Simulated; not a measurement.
## The MoGe2N4 monolayer under a gate

Wanted: Fermi level and gate voltage of the MoGe2N4 monolayer as it is charged.

Calculated with an electronic-structure code; plane-wave DFT, PBE-D3(BJ), built-in PAW.

### 1. The starting structure

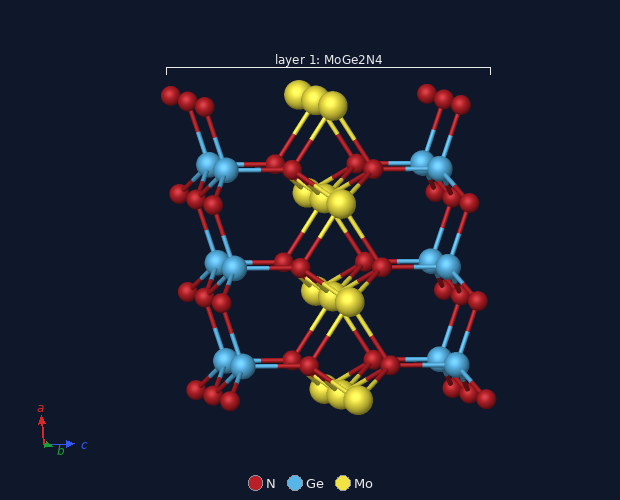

The starting structure, seen from the side, with the c axis across the page (nitrogen red, germanium blue, molybdenum yellow). 3×2×1 cells are drawn. Bonds to atoms that aren't drawn are left out. Some periodic images of atoms are drawn too.

The cell holds 7 atoms: 4 N, 2 Ge and 1 Mo. Cell: a = 3.020 Å, b = 3.020 Å, c = 45.209 Å, α = 90.0°, β = 90.0°, γ = 120.0°. Vacuum lies along c.

Coordinates:

```xyz
7
Lattice="3.0200 0.0000 0.0000 -1.5100 2.6154 0.0000 0.0000 0.0000 45.2091" Properties=species:S:1:pos:R:3
N     0.0000    0.0000   19.0500
Ge    0.0000    1.7436   19.6378
N     0.0000    1.7436   21.4778
Mo    0.0000    0.0000   22.6045
N     0.0000    1.7436   23.7313
Ge    0.0000    1.7436   25.5713
N     0.0000    0.0000   26.1591
```

### 2. Relaxing the slab

The starting cell is a guess, so the in-plane lattice and the atoms are relaxed first, with the slab cut off from its images along the normal.

File input.yaml:

```yaml
crystal:
  lattice:
    - [3.02, 0.0, 0.0]
    - [-1.51, 2.6153967194, 0.0]
    - [0.0, 0.0, 45.209096681]
  atoms:
    - { symbol: "N", position: [0.0, 0.0, 0.4213753735] }
    - { symbol: Ge, position: [0.3333333333, 0.6666666667, 0.4343763881] }
    - { symbol: "N", position: [0.3333333333, 0.6666666667, 0.4750761617] }
    - { symbol: Mo, position: [0.0, 0.0, 0.5] }
    - { symbol: "N", position: [0.3333333333, 0.6666666667, 0.5249238383] }
    - { symbol: Ge, position: [0.3333333333, 0.6666666667, 0.5656236119] }
    - { symbol: "N", position: [0.0, 0.0, 0.5786246265] }
  periodic: [true, true, false]
kpoints:
  mp_grid: { grid: [12, 12, 1] }
hamiltonian:
  xc: pbe
  dispersion: d3bj
scf:
  occupations: { method: fermi_dirac, width: 0.05 }
  convergence: { dr2_threshold: 1.0e-09 }
relax:
  f_tol: 0.004
  max_steps: 90
  cell: {}
output:
  write_potential: true
  write_density: true
  volumetric_format: npy
```

Started as:

```console
$ dft run input.yaml --threads 4 --pin off --max-ram 16384MiB --backend cpu --events-out ev --progress --plain --runs-dir out
```

Numbers of over 12 decimals in the logs are rounded to 6 here.

The log of the run:

```text
Warning: relax.cell: scf.convergence.dr2_threshold = 1e-9 eV is looser than the 2.39135404493e-10 eV advised for a relaxation that steers and ends on the stress (1e-10 eV for each atom of the cell: 7, times the square of relax.cell.stress_2d_tol = 0.05 N/m over 17.1 Å (the atoms' height at the walk's start and 5 Å past either face), 2.922e-2 GPa, over a crystal's default 0.05). What an SCF threshold leaves in a stress goes as its square root, and in the free energy as the threshold itself, and one threshold admits the most on a small cell: [figures from the program's tests cut] Set scf.convergence.dr2_threshold to 2.39135404493e-10 eV or tighter. [rest of the remark cut]
Engine: dft, aarch64-unknown-linux-gnu
Pseudopotentials: kind: paw
Pseudopotential: N, paw, valence charge 5, recommended cutoff 420 eV (normal), N.paw
Pseudopotential: Ge, paw, valence charge 14, recommended cutoff 420 eV (normal), Ge.paw
Pseudopotential: Mo, paw, valence charge 14, recommended cutoff 420 eV (normal), Mo.paw
Functional definition: PBE
  parameter kappa = 0.804
  parameter beta = 0.066725
  exchange = pbe_x(kappa = kappa, mu = beta*pi^2/3)
  correlation = pbe_c(beta = beta)
Crystal: 7 atoms, lattice volume = 357.084 Å³
Basis set: ecut = 420 eV, 6859 PW (Γ), exchange–correlation on 48×48×640 points (8 copies of the dense FFT grid, shifted against one another)
Bands: 38, of which v1, the nominal top of the filled ones, is band 31 counted from 1 (30 counted from 0)
Symmetry: 12 space group operations
Space group: P-6m2 (ITA 187), of the structure as read, at distance tolerance 7.1e-5 Å
k-points: 19 of 144 (time reversal used)
Non-local potential: N, projectors of the file, l = 0: 2, l = 1: 2, l = 2: 1
Non-local potential: Ge, projectors of the file, l = 0: 2, l = 1: 2, l = 2: 3, l = 3: 1
Non-local potential: Mo, projectors of the file, l = 0: 3, l = 1: 2, l = 2: 2, l = 3: 1
PAW form: soft (Blöchl's): semilocal exchange-correlation on the pseudo side does not see the compensation charge
PAW one-centre angular grid: N, 110 points (default); XC on 64 Gauss nodes
PAW one-centre angular grid: Ge, 590 points (default); XC on 64 Gauss nodes
PAW one-centre angular grid: Mo, 590 points (default); XC on 64 Gauss nodes
Initial density: superposition of atomic densities (neutral atoms: chi_scale 0, normalization atom), corrected by the library's trained network
Initial wavefunctions: pseudopotential atomic-orbital guess
Functional: x = pbe(κ = 0.804, μ = 0.219515), c = pbe(β = 0.066725)
SCF iter   1: F=—  HF=-15084.774214 eV  |F-HF|=—  |Δ(HF+E_count)|=         —  Δρ=3.19e-3  dr2=3.76e-2  ethr=1.77e-3  ⟨swp⟩=13.0  Hψ=4846  notcnv=0  defer=3
preconditioner: auto → Resta (q_TF=auto, 2.038 Å⁻¹)  ε∞=1.6  [insulator: Δε(μ)=0.577 eV  Ē_g=17.966 eV  σ=0.050 eV  W_gap=0.99  n_scr=28 (ndim 8)  ℏωp=14.4 eV  f_vac=0.772  D(μ)=0.01/eV (n_scr^D=0)  ε∞_Penn≈1.6  vacuum switching on, ρ_ref=2.3e-2 e/Å³]
SCF iter   2: F=—  HF=-15084.779215 eV  |F-HF|=—  |Δ(HF+E_count)|=   5.00e-3  Δρ=2.33e-3  dr2=2.99e-2  ethr=6.07e-5  ⟨swp⟩=3.9  Hψ=2167  notcnv=0  defer=31
SCF iter   3: F=—  HF=-15084.775259 eV  |F-HF|=—  |Δ(HF+E_count)|=   3.96e-3  Δρ=1.17e-3  dr2=1.91e-3  ethr=4.82e-5  ⟨swp⟩=2.9  Hψ=1221  notcnv=0  defer=31
SCF iter   4: F=—  HF=-15084.776713 eV  |F-HF|=—  |Δ(HF+E_count)|=   1.45e-3  Δρ=3.51e-4  dr2=1.77e-4  ethr=3.08e-6  ⟨swp⟩=3.8  Hψ=1746  notcnv=0  defer=31
SCF iter   5: F=—  HF=-15084.776864 eV  |F-HF|=—  |Δ(HF+E_count)|=   1.50e-4  Δρ=1.17e-4  dr2=4.43e-5  ethr=2.86e-7  ⟨swp⟩=3.4  Hψ=1731  notcnv=0  defer=31
SCF iter   6: F=—  HF=-15084.776921 eV  |F-HF|=—  |Δ(HF+E_count)|=   5.77e-5  Δρ=4.05e-5  dr2=4.68e-6  ethr=7.14e-8  ⟨swp⟩=3.1  Hψ=1321  notcnv=0  defer=31
SCF iter   7: F=—  HF=-15084.776991 eV  |F-HF|=—  |Δ(HF+E_count)|=   7.00e-5  Δρ=1.56e-5  dr2=4.00e-7  ethr=7.55e-9  ⟨swp⟩=3.4  Hψ=1465  notcnv=0  defer=31
SCF iter   8: F=—  HF=-15084.776992 eV  |F-HF|=—  |Δ(HF+E_count)|=   4.02e-7  Δρ=4.22e-6  dr2=3.20e-8  ethr=6.44e-10  ⟨swp⟩=3.8  Hψ=1640  notcnv=0  defer=31
SCF iter   9: F=—  HF=-15084.776992 eV  |F-HF|=—  |Δ(HF+E_count)|=   6.02e-8  Δρ=1.10e-6  dr2=1.98e-9  ethr=5.17e-11  ⟨swp⟩=3.6  Hψ=1660  notcnv=0  defer=31
SCF iter  10: F=-15084.776992 eV  HF=-15084.776992 eV  |F-HF|=5.69e-10  |Δ(HF+E_count)|=   1.17e-8  Δρ=2.72e-7  dr2=1.20e-10  ethr=1.61e-12  ⟨swp⟩=13.1  Hψ=6118  notcnv=0
SCF 1 converged in 10 iterations: F = -15084.776992 eV  dr2 = 1.20e-10
  greatest PAW one-centre occupation: 0.999 electrons in one spin orbital (limit 2), on the Ge atom at site 5 (counted from 0), in its partial waves of l = 2
relax step   1: F+E_penalty+E_count = -15084.77699174 eV  Δ(F+E_penalty+E_count) = +0.000e0 eV  max|allowed force component| = 1.458e0 eV/Å  Δτ_max = 0.0000 Å  P = +0.391 N/m  Ω = 357.084 Å³  fix = [c, alpha, beta]  reactions: c +0.000 N/m  (10 SCF iters, accepted)
Crystal: 7 atoms, lattice volume = 348.067 Å³
Basis set: ecut = 420 eV, 6631 PW (Γ), exchange–correlation on 48×48×640 points (8 copies of the dense FFT grid, shifted against one another)
Initial density: handed on by an earlier stage of this run
Initial wavefunctions: those handed on with the density
iter 1 solved again at ethr=7.91e-4 eV; its pass at ethr=3.10e-3 eV (dr2=4.90e-1 eV) is discarded
SCF iter   1: F=—  HF=-15085.136782 eV  |F-HF|=—  |Δ(HF+E_count)|=         —  Δρ=1.57e-2  dr2=4.92e-1  ethr=7.91e-4  ⟨swp⟩=2.3  Hψ=5595  notcnv=0
preconditioner: auto → Resta (q_TF=auto, 2.047 Å⁻¹)  ε∞=1.7  [insulator: Δε(μ)=1.566 eV  Ē_g=17.820 eV  σ=0.050 eV  W_gap=1.00  n_scr=28 (ndim 8)  ℏωp=14.6 eV  f_vac=0.762  D(μ)=0.00/eV (n_scr^D=0)  ε∞_Penn≈1.7  vacuum switching on, ρ_ref=2.3e-2 e/Å³]
SCF iter   2: F=—  HF=-15085.043499 eV  |F-HF|=—  |Δ(HF+E_count)|=   9.33e-2  Δρ=7.60e-3  dr2=1.58e-1  ethr=7.91e-4  ⟨swp⟩=3.9  Hψ=1513  notcnv=0  defer=3
SCF iter   3: F=—  HF=-15085.053402 eV  |F-HF|=—  |Δ(HF+E_count)|=   9.90e-3  Δρ=5.97e-3  dr2=2.16e-1  ethr=2.54e-4  ⟨swp⟩=4.9  Hψ=1622  notcnv=0  defer=34
SCF iter   4: F=—  HF=-15085.023707 eV  |F-HF|=—  |Δ(HF+E_count)|=   2.97e-2  Δρ=1.32e-3  dr2=2.35e-3  ethr=2.54e-4  ⟨swp⟩=3.8  Hψ=1275  notcnv=0  defer=34
SCF iter   5: F=—  HF=-15085.024345 eV  |F-HF|=—  |Δ(HF+E_count)|=   6.38e-4  Δρ=2.91e-4  dr2=1.80e-4  ethr=3.78e-6  ⟨swp⟩=3.3  Hψ=1702  notcnv=0  defer=34
SCF iter   6: F=—  HF=-15085.024361 eV  |F-HF|=—  |Δ(HF+E_count)|=   1.57e-5  Δρ=1.37e-4  dr2=1.05e-4  ethr=2.90e-7  ⟨swp⟩=3.8  Hψ=1761  notcnv=0  defer=34
SCF iter   7: F=—  HF=-15085.024337 eV  |F-HF|=—  |Δ(HF+E_count)|=   2.41e-5  Δρ=5.67e-5  dr2=1.30e-5  ethr=1.69e-7  ⟨swp⟩=3.4  Hψ=1560  notcnv=0  defer=34
[...]
SCF iter   9: F=—  HF=-15085.048080 eV  |F-HF|=—  |Δ(HF+E_count)|=   1.57e-8  Δρ=7.28e-7  dr2=1.51e-9  ethr=5.13e-11  ⟨swp⟩=3.9  Hψ=1736  notcnv=0  defer=2
SCF iter  10: F=-15085.048080 eV  HF=-15085.048080 eV  |F-HF|=2.36e-11  |Δ(HF+E_count)|=  1.80e-10  Δρ=1.69e-7  dr2=9.13e-11  ethr=1.61e-12  ⟨swp⟩=12.4  Hψ=5929  notcnv=0
SCF 3 converged in 10 iterations: F = -15085.048080 eV  dr2 = 9.13e-11
relax step   3: F+E_penalty+E_count = -15085.04808002 eV  Δ(F+E_penalty+E_count) = -2.366e-2 eV  max|allowed force component| = 2.703e-1 eV/Å  Δτ_max = 0.0328 Å  P = +0.845 N/m  Ω = 350.876 Å³  energy of the carried Pulay correction = +4.130e-3 eV  fix = [c, alpha, beta]  reactions: c +0.000 N/m  (10 SCF iters, accepted)
[...]
relax step   4: F+E_penalty+E_count = -15085.05032668 eV  Δ(F+E_penalty+E_count) = -2.247e-3 eV  max|allowed force component| = 1.061e-1 eV/Å  Δτ_max = 0.0193 Å  P = +0.049 N/m  Ω = 351.505 Å³  energy of the carried Pulay correction = +3.709e-3 eV  fix = [c, alpha, beta]  reactions: c +0.000 N/m  (10 SCF iters, accepted)
[...]
relax step   5: F+E_penalty+E_count = -15085.05054306 eV  Δ(F+E_penalty+E_count) = -2.164e-4 eV  max|allowed force component| = 2.335e-2 eV/Å  Δτ_max = 0.0092 Å  P = -0.378 N/m  Ω = 352.106 Å³  energy of the carried Pulay correction = +3.306e-3 eV  fix = [c, alpha, beta]  reactions: c -0.000 N/m  (9 SCF iters, accepted)
[...]
relax step   6: F+E_penalty+E_count = -15085.05092648 eV  Δ(F+E_penalty+E_count) = -3.834e-4 eV  max|allowed force component| = 1.111e-3 eV/Å  Δτ_max = 0.0006 Å  P = -0.010 N/m  Ω = 351.713 Å³  energy of the carried Pulay correction = +3.569e-3 eV  fix = [c, alpha, beta]  reactions: c -0.000 N/m  (8 SCF iters, accepted)
[...]
relax step   7: F+E_penalty+E_count = -15085.04765125 eV  Δ(F+E_penalty+E_count) = +3.275e-3 eV  max|allowed force component| = 1.094e-3 eV/Å  Δτ_max = 0.0000 Å  P = -0.084 N/m  Ω = 351.713 Å³  fix = [c, alpha, beta]  reactions: c -0.000 N/m  stress off target by 8.43e-2 N/m on what of the cell is left free  SCF on the basis re-selected at this cell (its energy is not comparable with the rows above)  (6 SCF iters)
[...]
relax step   8: F+E_penalty+E_count = -15085.04772345 eV  Δ(F+E_penalty+E_count) = -7.220e-5 eV  max|allowed force component| = 1.880e-4 eV/Å  Δτ_max = 0.0002 Å  P = +0.000 N/m  Ω = 351.615 Å³  energy of the carried Pulay correction = +6.642e-5 eV  fix = [c, alpha, beta]  reactions: c +0.000 N/m  (6 SCF iters, accepted)
iter 1 solved again at ethr=7.41e-8 eV; its pass at ethr=3.10e-3 eV (dr2=4.59e-5 eV) is discarded
SCF iter   1: F=—  HF=-15085.047518 eV  |F-HF|=—  |Δ(HF+E_count)|=         —  Δρ=1.59e-6  dr2=2.93e-9  ethr=7.41e-8  ⟨swp⟩=7.3  Hψ=9224  notcnv=0
eigensolver tolerance schedule: the retry pair's looser diagonalisation over-reported the residual by 15656.03 of it (diagonalisation noise at 0.60 of the residual, at the tolerance the schedule requests for it); recorded, not acted on — ethr = c·dr2/N_el stays at c = 1.0e-1
SCF iter   2: F=—  HF=-15085.047610 eV  |F-HF|=—  |Δ(HF+E_count)|=   9.12e-5  Δρ=9.24e-7  dr2=6.57e-9  ethr=4.73e-12  ⟨swp⟩=6.8  Hψ=3255  notcnv=0
SCF iter   3: F=-15085.047610 eV  HF=-15085.047610 eV  |F-HF|=4.80e-10  |Δ(HF+E_count)|=  8.71e-10  Δρ=5.92e-7  dr2=4.70e-10  ethr=1.61e-12  ⟨swp⟩=18.0  Hψ=7196  notcnv=0
SCF 9 converged in 3 iterations: F = -15085.047610 eV  dr2 = 4.70e-10
relax step   9: F+E_penalty+E_count = -15085.04760965 eV  Δ(F+E_penalty+E_count) = +1.138e-4 eV  max|allowed force component| = 1.722e-4 eV/Å  Δτ_max = 0.0000 Å  P = -0.001 N/m  Ω = 351.615 Å³  fix = [c, alpha, beta]  reactions: c -0.000 N/m  stress off target by 1.11e-3 N/m on what of the cell is left free  SCF on the basis re-selected at this cell (its energy is not comparable with the rows above)  (3 SCF iters)
basis re-selected at this cell: Δ(F+E_penalty+E_count) = +1.138e-4 eV, ΔP = -0.001 N/m vs the last step (what re-selecting the basis moved, of the pressure what is left beyond the Pulay correction that the steps carried, after the strain that the cell walked since its last selection, with what the two solves' SCF thresholds leave and, on support functions, any second-order correction that the steps lacked; it is no m [...]
WARN: The output density's exchange-correlation potential varies sharply where the density is thin. Do not read a vacuum level from v_tot or v_xc, or from such a field of the output density. On a cell that repeats whose density bears no net charge and no dipole along the vacuum's axis use v_es (v_loc + v_h of the components); under efield.dipole_correction with no amplitude use v_es + v_field, which holds any externa [...]
SCF converged after 3 iterations
Free energy (F): -15085.047610 eV
Harris-Foulkes:  -15085.047610 eV  (|F-HF|=4.80e-10)
Internal energy: -15085.047609 eV  (E = F + TS)
E sigma→0 (E₀):  -15085.047610 eV
Entropy (-TS):   -0.000000 eV (-0.000 meV/atom)
Fermi energy:    -5.028860 eV
--- Per-component energies (eV) ---
  E_band       = -1439.491847
  E_kinetic    = 1187.305276
  E_local      = -375377.941219  (includes V_loc(G=0)·N_el)
  E_nonlocal   = 1170.743634
  E_hartree    = 186551.203780
  E_xc         = -574.587726
  E_vxc        = -663.729770  (∫ρ·V_xc dr)
  E_paw        = -7757.290705  (= ΣΔE_a)
  E_vpaw       = -858.279111  (= ΣTr[D̂ρ^β])
  E_aug_tail   = 0.001083  (compensation charges beyond the density's cutoff)
  E_ewald      = 179717.228102
  E_disp       = -1.709835  (pairwise vdW)
  E_smearing   = -0.000000  (= −TS)
  E_closure    = -0.000000  (closes the sum)
  Σ components = -15085.047610   (vs F -15085.047610, Δ=0.00e0)
--- Forces (eV/Å), atoms counted from 1 ---
  atom   1  N     -0.00000000    -0.00000000    -0.00003767
  atom   2  Ge     0.00000000     0.00000000     0.00017225
  atom   3  N     -0.00000000    -0.00000000    -0.00010680
  atom   4  Mo     0.00000000    -0.00000000     0.00000000
  atom   5  N     -0.00000000    -0.00000000     0.00010680
  atom   6  Ge     0.00000000     0.00000000    -0.00017225
  atom   7  N     -0.00000000    -0.00000000     0.00003767
  max |Σ_I F_I| component: 6.29e-16 eV/Å
--- 2D stress c σ (N/m, compression-positive) ---
       -0.001112       0.000000       0.000000
        0.000000      -0.001112       0.000000
        0.000000       0.000000       0.000000
  P = ½ c Tr σ = -0.0011 N/m
--- Band table (eV; the first three rows and the last of 19) ---
  k-point 0: bands = [... 27 lower, -8.1502, -8.1502, -7.5067, -5.7251, -3.4140, -3.3110, -2.8214, -2.8214, ... 3 higher]
  k-point 1: bands = [... 27 lower, -8.3992, -8.2735, -7.3661, -5.6739, -3.5205, -3.3115, -2.8087, -2.6348, ... 3 higher]
  k-point 2: bands = [... 27 lower, -8.6269, -8.5887, -7.4085, -5.9883, -3.5511, -3.2618, -2.9154, -2.1725, ... 3 higher]
  k-point 18: bands = [... 27 lower, -9.3205, -7.9143, -7.3696, -6.2574, -4.4422, -2.4002, -2.1035, -1.6448, ... 3 higher]
  the weakly bound empty levels are not read free of the cell's end (no_gap_told)
--- Relaxed structure (7 steps of the walk, 7 accepted, 2 SCFs on fresh bases) ---
  F+E_penalty+E_count = -15085.04760965 eV   max|allowed force component| = 1.722e-4 eV/Å   (the final SCF, on the basis selected at the relaxed cell)
  cell:  # Å, volume = 351.6148 Å³
    - [2.996783, 0.0, 0.0]
    - [-1.498392, 2.595290, 0.0]
    - [0.0, 0.0, 45.209096681]
  atoms:
    - { symbol: N, position: [1.0573552618554987e-17, -5.135725556199064e-17, 0.417551] }
    - { symbol: Ge, position: [0.333333, 0.666667, 0.431663] }
    - { symbol: N, position: [0.333333, 0.666667, 0.473145] }
    - { symbol: Mo, position: [1.0573552618554987e-17, -5.135725556199064e-17, 0.5] }
    - { symbol: N, position: [0.333333, 0.666667, 0.526855] }
    - { symbol: Ge, position: [0.333333, 0.666667, 0.568337] }
    - { symbol: N, position: [1.0573552618554987e-17, -5.135725556199064e-17, 0.582449] }
```

It took 59 s on 4 threads of Arm Neoverse V2, shared host; peak memory 0.8 GiB; 3.9 min of CPU time.

Relaxation path:

| step | energy less that of the first step (eV) | largest force component (eV/Å) | volume (Å³) |
| --- | --- | --- | --- |
| 1 | 0.0000 | 1.4578 | 357.08 |
| 2 | -0.2474 | 0.7994 | 348.07 |
| 3 | -0.2711 | 0.2703 | 350.88 |
| 4 | -0.2733 | 0.1061 | 351.51 |
| 5 | -0.2736 | 0.0234 | 352.11 |
| 6 | -0.2739 | 0.0011 | 351.71 |
| 7* | -0.2707 | 0.0011 | 351.71 |
| 8 | -0.2707 | 0.0002 | 351.61 |
| 9* | -0.2706 | 0.0002 | 351.61 |

Relaxation steps marked * repeat the geometry before them on a plane-wave basis chosen anew for their cell, so energy and pressure can jump there.

The run keeps the 12 symmetry operations that it works with, so distortions that break them were not tested.

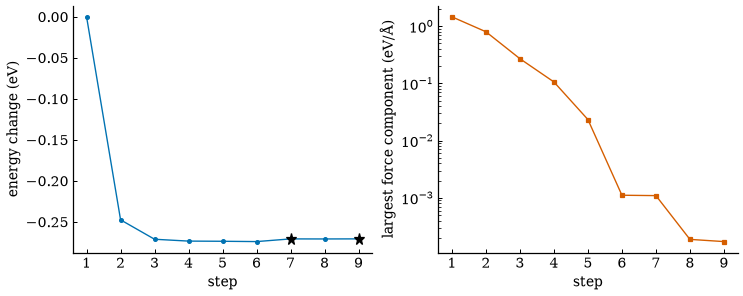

Energy and largest force along the relaxation. Stars mark steps on a basis chosen anew.

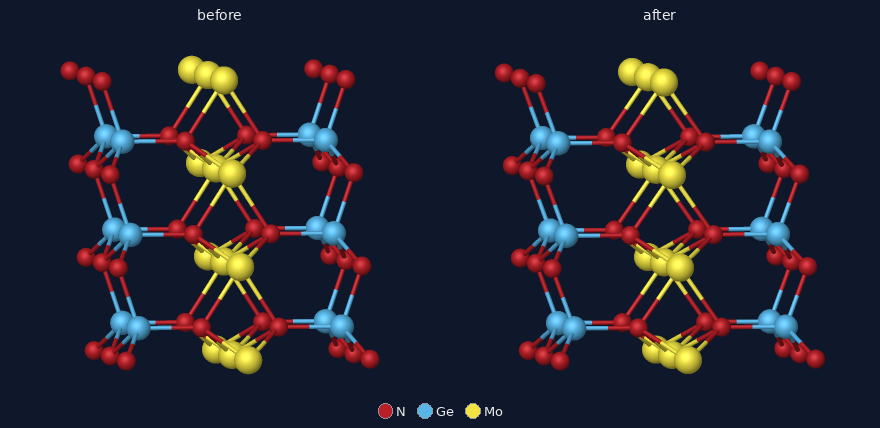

Before and after, at one scale. Bonds to atoms that aren't drawn are left out.

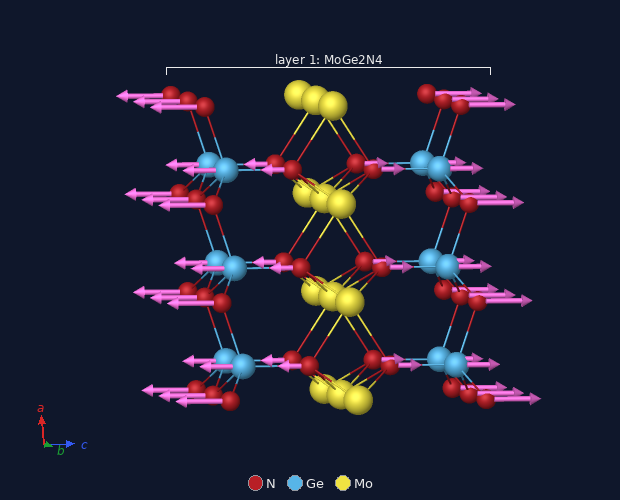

Displacements in the relaxation, exaggerated, measured against the changing cell; the longest in the cell stands for 0.17 Å. Bonds to atoms that aren't drawn are left out. 3×2×1 cells are drawn. Some periodic images of atoms are drawn too.

| cell as run | before | after | change |
| --- | --- | --- | --- |
| a (Å) | 3.020 | 2.997 | -0.8 % |
| b (Å) | 3.020 | 2.997 | -0.8 % |

The atoms that moved most (Å, along periodic axes as changes of fractional coordinates times the final cell, across vacuum about the mean position):

| atom | dx | dy | dz | length |
| --- | --- | --- | --- | --- |
| N7 | 0.000 | 0.000 | 0.173 | 0.173 |
| N1 | 0.000 | 0.000 | -0.173 | 0.173 |
| Ge6 | 0.000 | 0.000 | 0.123 | 0.123 |
| Ge2 | 0.000 | 0.000 | -0.123 | 0.123 |
| N5 | 0.000 | 0.000 | 0.087 | 0.087 |
| N3 | 0.000 | 0.000 | -0.087 | 0.087 |

The relaxed structure:

```xyz
7
Lattice="2.9968 0.0000 0.0000 -1.4984 2.5953 0.0000 0.0000 0.0000 45.2091" Properties=species:S:1:pos:R:3
N     0.0000    0.0000   18.8771
Ge    0.0000    1.7302   19.5151
N     0.0000    1.7302   21.3904
Mo    0.0000    0.0000   22.6045
N     0.0000    1.7302   23.8187
Ge    0.0000    1.7302   25.6940
N     0.0000    0.0000   26.3320
```

The lattice constant a goes from 3.020 to 2.997 Å.

[end of part 1 of 4]

[Logs are printed without paths, hosts, clocks, repeated set-up lines and the standing remarks that a program may print on its own settings, such as how far it seeks lower states.]

[Hosts, paths, dates, database ids (printed as entryN), source tags and the programs' standing remarks are cut or masked in the printed files.]

[Maps of the electrostatic potential energy from the program leave out the sawtooth potential of an applied field or a dipole correction, so their vacuum need not be flat; planar profiles and work functions include it.]
